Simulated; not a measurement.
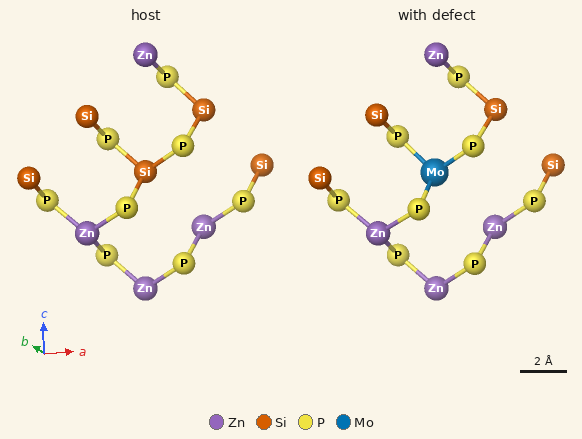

Left: perfect ZnSiP2. Right: the same region with one point defect, after relaxing the atoms in a supercell of 64 sites. Style: ball-and-stick. Shown: the atoms within 5.4 Å of one point, in a slice 3.4 Å thick across the line of sight, slightly off an axis.

Method: DFT, PBEsol, PAW, plane waves. (plane-wave cutoff 420 eV; k-point mesh 1 × 1 × 1; mesh shifted by (0.25, 0.25, 0.25); collinear spin) Fermi-Dirac smearing of 0.01 eV. A uniform background neutralises the charged cell. The axes drawn are those of the host's conventional cell.

Question: Which defect is it?

Answer: A silicon atom is replaced by molybdenum.

The charge state of the cell is +1.

Question: How does the lattice respond?

Answer: In the host the Si atom has 4 P at 2.25 Å; the Mo atom ends with 4 P at 2.30 to 2.31 Å. Of the host's atoms, a phosphorus atom moves furthest from its site, by 0.13 Å. The Mo atom itself moves 0.10 Å from where it was put. The cell's net moment is 1.00 μB.

Limits of the set-up: the cell is charged, on a uniform background, and energies carry no finite-size correction.

Run time: the PBEsol relaxation behind this (64 atoms in its input) needed 14 s of wall time on one NVIDIA GB300 GPU, with 8 threads of Arm Neoverse V2. The command was `dft run in.yaml --threads 8 --pin off --max-ram 118750MiB --runs-dir r --events-out ev --progress --plain --backend cuda --devices 0,`. The machine was shared with other jobs. The program was a development build.
